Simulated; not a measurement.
**CF₂: geometry relaxation**

- system: CF₂
- method: PBE0/def2-SVP, RKS

Figures and captions count atoms from 1; the log counts them from 0 in places.

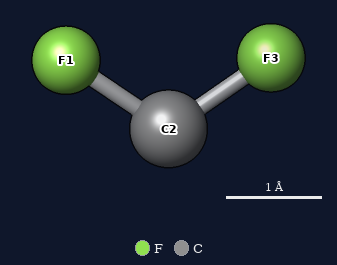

Figure 1. The starting structure (ball-and-stick view, seen on its broad side; atoms are numbered from 1 in the order of the input). Bond lengths as drawn: C–F 1.31 Å.

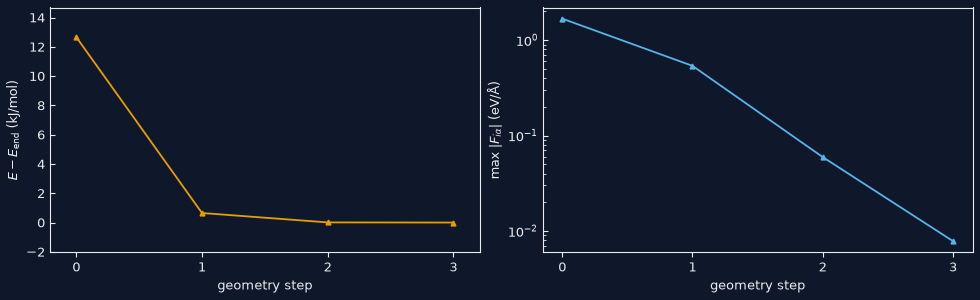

Figure 2. Progress of the relaxation, step by step (the first geometry is step 0 here and step 1 in the log).

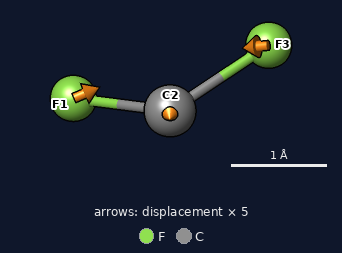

Figure 3. The starting structure with the displacements as orange arrows, magnified 5 times (ball-and-stick view, seen at a tilt). The two geometries are laid on each other by the best rigid fit. The energy falls by 12.7 kJ/mol in 3 geometry steps. The largest force component goes from 1.7 to 0.0078 eV/Å. The largest moves after the best rigid fit, 0.063 Å, are those of F1 and F3. By element the largest moves are F 0.063 Å, C 0.033 Å. Distances before and after: C2–F3 1.313 → 1.292 Å. Among the angles that change: F1–C2–F3 111.4° → 104.8°. (Atoms are counted from 1 in the order of the input.)

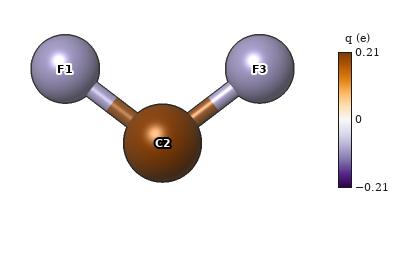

Figure 4. Mulliken charges, as the colour of each atom (ball-and-stick view, seen on its broad side; atoms are numbered from 1 in the order of the input). By element: F −0.10 and C +0.20 e.

The input that produced these results follows, with the program's output.

Input
```yaml
crystal:
  periodic: [false, false, false]
  atoms:
    - {symbol: F, position_ang: [-1.227500, 0.024900, 0.265400]}
    - {symbol: C, position_ang: [-0.039500, -0.059500, -0.286700]}
    - {symbol: F, position_ang: [0.658900, -1.044900, 0.227300]}
basis:
  gaussian:
    orbitals: def2-SVP
hamiltonian:
  xc: {name: PBE0}
relax: {}
```

Launched with:
```bash
dft run input.yaml --threads 1 --pin off --max-ram 3480MiB --events-out events.jsonl --progress --plain --runs-dir runs
```

The program's output
```
The last accepted step is kept in runs//last_step.txt (removed where the run ends without a failure and the disk answers)
Functional definition: PBE0
  name "PBE0"
  parameter a = 0.25
  parameter kappa = 0.804
  parameter beta = 0.06672455060314922
  exchange = (1 - a)*pbe_x(kappa = kappa, mu = beta*pi^2/3) + a*exact_x
  correlation = pbe_c(beta = beta)
445 factors; integrals over basis functions are off by at most 3.3e-4 eV
mean field evaluation 1: about -6455.7979 eV, gradient 2.2e1 eV
mean field evaluation 2: about -6455.1772 eV, gradient 3.0e1 eV
mean field evaluation 4: about -6456.5181 eV, gradient 2.5e-1 eV
mean field evaluation 8: about -6456.5178 eV, gradient 5.3e-3 eV
mean field -6456.51782432 eV, -237.2726536590 hartree, gradient 7.6e-6 eV, S^2 0.000000; 0 other end points of the search recorded, 0 dependent functions left out
the calculation of the forces begins
reference -6456.51783321 eV, -237.2726539855 hartree; 12, 12 occupied and 30, 30 virtual orbitals, 445 factors
relax step   1: F+E_penalty+E_count = -6456.51782432 eV  Δ(F+E_penalty+E_count) = +0.000e0 eV  max|allowed force component| = 1.681e0 eV/Å  Δτ_max = 0.0000 Å  (25 SCF iters, accepted)
these checks for a lower state are left out or cut short: starts, cluster_reference, orbital_swaps, neighbouring_geometries, increment
445 factors; integrals over basis functions are off by at most 3.3e-4 eV
mean field evaluation 16: about -6456.5751 eV, gradient 4.9e0 eV
mean field -6456.64228890 eV, -237.2772276477 hartree, gradient 6.9e-5 eV, S^2 0.000000; 0 other end points of the search recorded, 0 dependent functions left out
the calculation of the forces begins
reference -6456.64229785 eV, -237.2772279766 hartree; 12, 12 occupied and 30, 30 virtual orbitals, 445 factors
relax step   2: F+E_penalty+E_count = -6456.64228890 eV  Δ(F+E_penalty+E_count) = -1.245e-1 eV  max|allowed force component| = 5.379e-1 eV/Å  Δτ_max = 0.0512 Å  (22 SCF iters, accepted)
these checks for a lower state are left out or cut short: starts, cluster_reference, orbital_swaps, neighbouring_geometries, increment
445 factors; integrals over basis functions are off by at most 3.4e-4 eV
mean field -6456.64893563 eV, -237.2774719105 hartree, gradient 3.5e-5 eV, S^2 0.000000; 0 other end points of the search recorded, 0 dependent functions left out
the calculation of the forces begins
reference -6456.64894463 eV, -237.2774722414 hartree; 12, 12 occupied and 30, 30 virtual orbitals, 445 factors
relax step   3: F+E_penalty+E_count = -6456.64893563 eV  Δ(F+E_penalty+E_count) = -6.647e-3 eV  max|allowed force component| = 5.954e-2 eV/Å  Δτ_max = 0.0132 Å  (23 SCF iters, accepted)
these checks for a lower state are left out or cut short: starts, cluster_reference, orbital_swaps, neighbouring_geometries, increment
445 factors; integrals over basis functions are off by at most 3.4e-4 eV
mean field evaluation 32: about -6456.6490 eV, gradient 1.2e-5 eV
mean field -6456.64904607 eV, -237.2774759690 hartree, gradient 1.2e-5 eV, S^2 0.000000; 0 other end points of the search recorded, 0 dependent functions left out
the calculation of the forces begins
reference -6456.64905507 eV, -237.2774762999 hartree; 12, 12 occupied and 30, 30 virtual orbitals, 445 factors
relax step   4: F+E_penalty+E_count = -6456.64904607 eV  Δ(F+E_penalty+E_count) = -1.104e-4 eV  max|allowed force component| = 7.839e-3 eV/Å  Δτ_max = 0.0014 Å  (21 SCF iters, accepted)
445 factors; integrals over basis functions are off by at most 3.4e-4 eV
mean field -6456.64904607 eV, -237.2774759690 hartree, gradient 1.2e-5 eV, S^2 0.000000; 1 other end points of the search recorded, 0 dependent functions left out
the calculation of the forces begins
reference -6456.64905507 eV, -237.2774762999 hartree; 12, 12 occupied and 30, 30 virtual orbitals, 445 factors
Total energy: -6456.64905507 eV, -237.2774762999 hartree
Atom 0 at    -1.179936    -0.015015     0.276036 Å, force     0.002458     0.003000    -0.003987 eV/Å
Atom 1 at    -0.028774    -0.039677    -0.310131 Å, force    -0.003775    -0.006522     0.007839 eV/Å
Atom 2 at     0.600610    -1.024808     0.240095 Å, force     0.001317     0.003522    -0.003852 eV/Å
Dipole moment:    -0.054918    -0.101109     0.119623 e Å
```

Trajectory as extended XYZ (Å, eV, eV/Å), 4 frames, from step=1 to step=4
```
3
Properties=species:S:1:pos:R:3:forces:R:3 step=1 energy=-6456.51782
F    -1.2275    0.0249    0.2654    1.4862  -1.0793   0.1819
C    -0.0395   -0.0595   -0.2867    0.1946   0.3641  -0.4291
F     0.6589   -1.0449    0.2273   -1.6808   0.7152   0.2472
3
Properties=species:S:1:pos:R:3:forces:R:3 step=2 energy=-6456.64229
F    -1.1905   -0.0089    0.2762    0.5379  -0.1666  -0.1349
C    -0.0288   -0.0399   -0.3099   -0.1161  -0.2099   0.2495
F     0.6113   -1.0307    0.2398   -0.4217   0.3765  -0.1146
3
Properties=species:S:1:pos:R:3:forces:R:3 step=3 energy=-6456.64894
F    -1.1793   -0.0159    0.2765    0.0000   0.0331  -0.0297
C    -0.0283   -0.0389   -0.3111   -0.0279  -0.0500   0.0595
F     0.5995   -1.0247    0.2406    0.0279   0.0169  -0.0299
3
Properties=species:S:1:pos:R:3:forces:R:3 step=4 energy=-6456.64905
F    -1.1799   -0.0150    0.2760    0.0025   0.0030  -0.0040
C    -0.0288   -0.0397   -0.3101   -0.0038  -0.0065   0.0078
F     0.6006   -1.0248    0.2401    0.0013   0.0035  -0.0039
```

Summary

| quantity | value |
| --- | --- |
| outcome | converged |
| total energy | −237.277476 hartree |
| basis functions | 42 |
| largest force | 0.011 eV/Å |
| SCF solution under orbital rotations | stable |
| dipole moment | 0.80 D |
| hardware | 1 thread of Intel Xeon @ 2.50GHz (Skylake/Cascade Lake), 12 GiB of memory available, shared host |
| wall time | 3.6 s |
| peak memory | 0.11 GiB |
